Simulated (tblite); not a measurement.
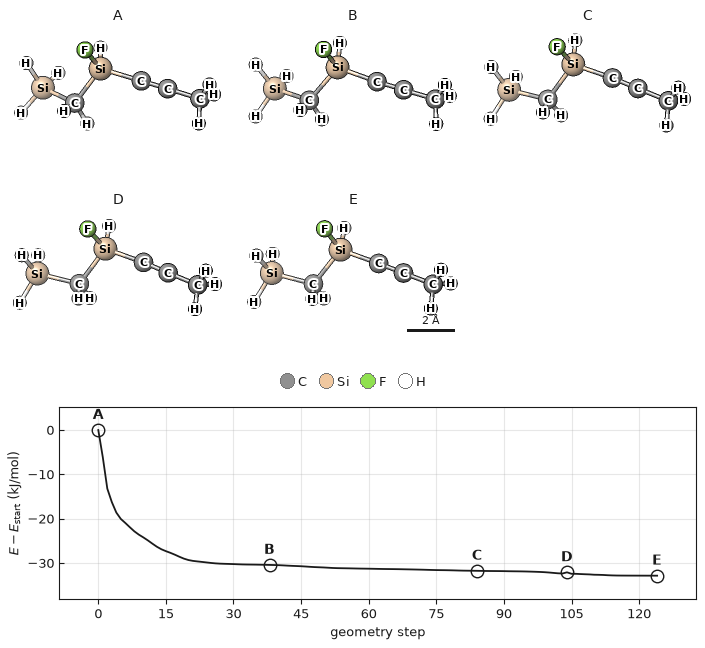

Frames of a relaxation of C4H9FSi2, marked on the history of the run. The picture is a ball-and-stick view, seen at a tilt.

Level of theory: tblite 0.8.0, GFN2-xTB geometry optimisation, gas phase. 

Question: What happens along the run?

Answer: The atom that moves furthest after the best rigid fit is an H atom (0.91 Å). By element the largest moves are H 0.91 Å, F 0.57 Å, Si 0.42 Å, C 0.41 Å. Among the contacts that change: F–Si 1.671 → 1.618 Å, C–C 1.480 → 1.445 Å, C–H 1.126 → 1.091 Å, C–Si 1.864 → 1.894 Å. Bond angles that change, for instance: Si–C–Si 105.1° → 115.2°, H–C–H 115.9° → 109.0°, C–Si–H 109.6° → 114.9°. Among other motions, groups turn about C–Si by about 30°. Over 124 geometry steps the energy falls by 32.8 kJ/mol. The run took 0.73 s on 1 thread of Arm Neoverse V2 (shared host). From step 0 to 38: an H atom moves most (0.35 Å), energy −30.4 kJ/mol. From step 38 to 84: H atoms move most (0.38 Å), energy −1.33 kJ/mol. From step 84 to 104: H atoms move most (0.50 Å), energy −0.34 kJ/mol. From step 104 to 124: an H atom moves most (0.08 Å), energy −0.76 kJ/mol.
